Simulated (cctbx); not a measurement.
# Bonding in the diffraction of BaTiO₃

BaTiO₃ in the cubic space group Pm3̄m, with a = 4.032 Å. Static structure factors of the conventional cell, from a PBE density from GPAW (a 550 eV cutoff and 5 × 5 × 5 k-points), are set against those of free spherical atoms at the same places. The geometry is the one relaxed with PBE. The right panel gives the relative changes of the structure factors for X-rays and for electrons, without the weakest reflections.

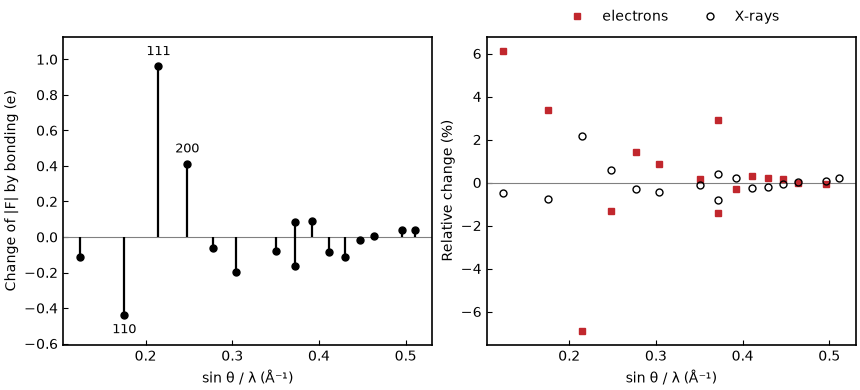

Among the reflections shown the largest change is on 111: |F| goes from 44.13 to 45.09 e, a change of +2.2 %. Past 0.35 Å⁻¹ no reflection shown changes by more than 0.17 e. The outer electrons, which bonding moves, are spread out in space, so they scatter to low angles; the compact cores rule the rest. Electrons feel the nuclei and the electrons together, and at low angles the two nearly cancel, so the same change of density weighs more: for electrons the structure factor of 111 changes by −6.9 %, for X-rays by 2.2 %.

Unless a measurement is named, the values are calculated.

Measured cost of this study's runs, whether or not they are used above (BaTiO3), on shared hosts:

| program | run | level | atoms | k-mesh | cutoff | hardware | wall time |
| --- | --- | --- | --- | --- | --- | --- | --- |
| GPAW | SCF and density | PBE | 5 | 5×5×5 | 550 eV | 4 MPI ranks of Arm Neoverse V2 | 6.9 s |
| cctbx | structure factors | – | – | – | – | 1 thread of Arm Neoverse V2 | 0.23 s |

Each time is that of one step. Some steps read the files of earlier runs, which need not all be listed here.
